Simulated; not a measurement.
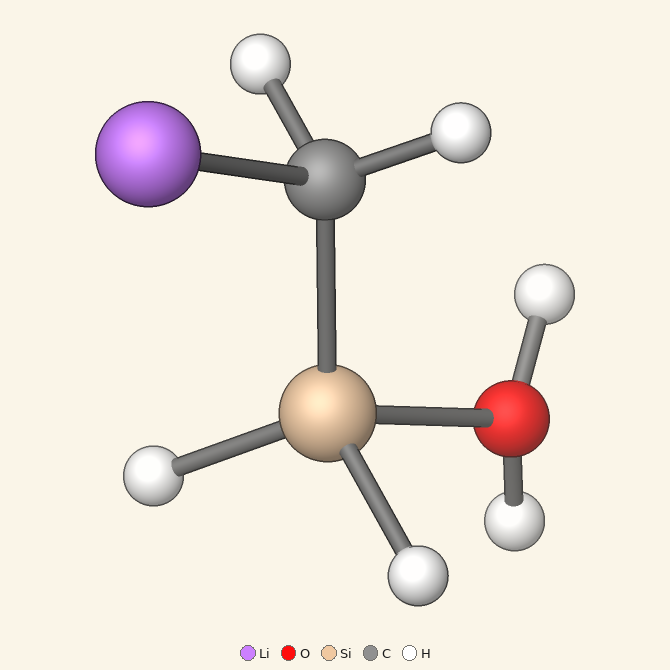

State: charge +1, singlet. The geometry was computed by an optimisation with PBE0-D4/def2-TZVP. No frequency run is at hand to confirm it as a minimum. Method: RKS r2SCAN-D4/def2-TZVPP.

**Estimate the dispersion correction.**

−3.3 kJ/mol.

The r2SCAN-D4/def2-TZVPP run behind this (10 atoms in its input) took 4.6 s on 2 threads of Arm Neoverse V2. The host was shared with other jobs. The program was a development build.
